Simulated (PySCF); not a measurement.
# C₆H₉FSi: what the fields show

```xyz
17

C     3.7974    0.5433    0.0128
C     2.4434    0.0446   -0.0202
C     1.3119   -0.3719   -0.0474
Si   -0.4161   -0.9971   -0.0881
C    -1.6458   -0.1873    1.1373
C    -2.5748    0.1770   -0.0265
F    -3.0442    1.4739    0.0463
C    -1.6391   -0.0519   -1.2191
H     4.0062    0.9869    0.9860
H     4.4983   -0.2721   -0.1636
H     3.9328    1.3015   -0.7580
H    -0.4773   -2.4582   -0.1721
H    -2.1189   -0.7828    1.9136
H    -1.2575    0.7175    1.6010
H    -3.4658   -0.4578   -0.0649
H    -1.2504    0.9008   -1.5731
H    -2.1071   -0.5542   -2.0615
```

Geometry: GFN2-xTB.

The calculation used B3LYP/def2-SVPD, SCF density, gas phase (PySCF).

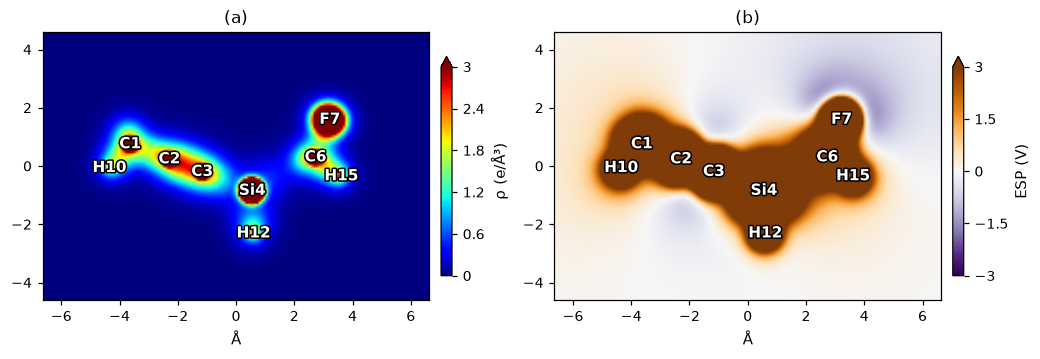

Figure 1. (a) electron density; (b) molecular electrostatic potential on the plane of atoms C3, Si4 and H12.

> Describe what can be read from this map.

- The section cuts through C, Si, F and H sites.
- C–C (1.21 Å): ρ is about 2.7 e/Å³ halfway.
- C–F (1.38 Å): the density is about 2.1 e/Å³ at the midpoint, with its minimum of 1.6 e/Å³ about 0.5 Å from C.
- C–Si (1.84 Å): the density is about 0.95 e/Å³ at the midpoint.
- C–H (1.09 Å): ρ at the midpoint is about 2 e/Å³.
- Si–H (1.46 Å): the density is about 0.79 e/Å³ at the midpoint.
- In this plane, outside the dense part of the molecule, the potential is most negative (−1.4 V) near F7.

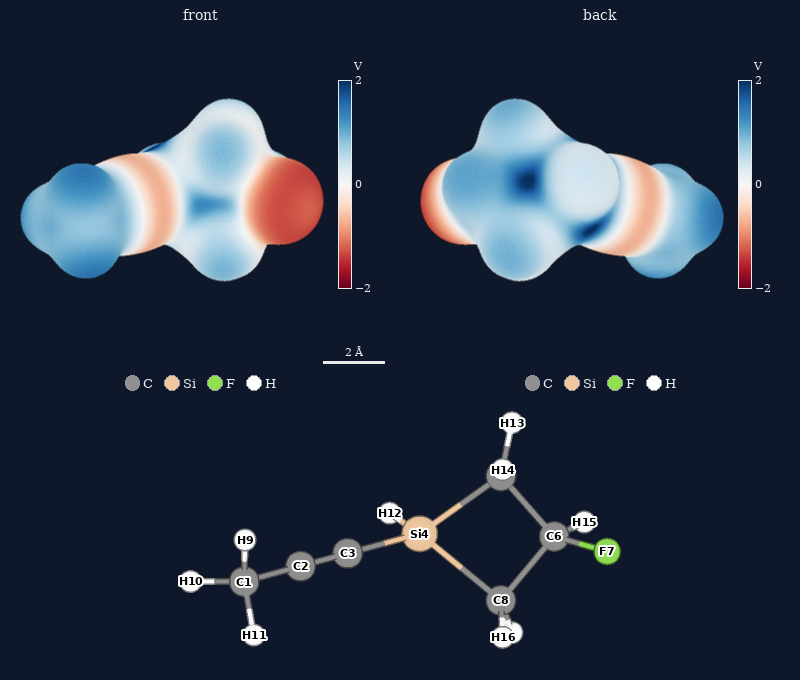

Figure 2. The molecular electrostatic potential painted on the density surface at 0.004 e/bohr³, seen from the front and from behind; red is negative and blue positive. The bare structure is drawn below in the same view.

> Describe the electrostatic potential map.

The most negative region (about −1.4 V) lies over F7, the most positive (about +1.9 V) over Si4.

> How polar is the molecule by this calculation?

Its dipole moment is 2.65 D.

Run time: the TDDFT B3LYP/def2-SVPD run behind this (17 atoms in its input) needed 2.1 min of wall time on one thread of AMD EPYC, with a peak memory of 0.96 GiB. The host was shared with other jobs.
